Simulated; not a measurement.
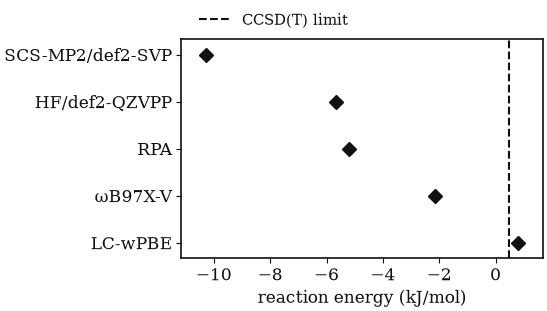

Electronic reaction energy of CH₄BNS (NB1CS1) + H₂O (O) → CH₃BOS (OB1CS1) + NH₃ (N) (SMILES in brackets) at several levels (functionals in def2-TZVPP unless a basis is named), isolated molecules at PBE0-D4 triple-zeta geometries, minima by their frequencies, no zero-point or thermal terms. The line is frozen-core CCSD(T) at the basis limit (MP2 extrapolated from triple and quadruple zeta, plus CCSD(T) less MP2 in a smaller set). RPA holds a correlation term that converges slowly with the basis, so part of the distance to the limit is basis error. No dispersion term is added to LC-wPBE. The distance of SCS-MP2/def2-SVP to the limit includes basis error.

### What do zero-point energy and temperature add?

Zero-point change 1.5 kJ/mol; at 298.15 K and 1 bar the CCSD(T) limit plus thermal terms gives an enthalpy of reaction of 1.2 and a free energy of 1.4 kJ/mol (harmonic PBE0-D4 modes, ideal gas).

### Give the values.

```
           level  kJ/mol  less CCSD(T) limit
SCS-MP2/def2-SVP   −10.3               −10.7
   HF/def2-QZVPP    −5.7                −6.1
             RPA    −5.2                −5.7
         ωB97X-V    −2.2                −2.6
         LC-wPBE     0.8                 0.3
   CCSD(T) limit     0.5                 0.0
```
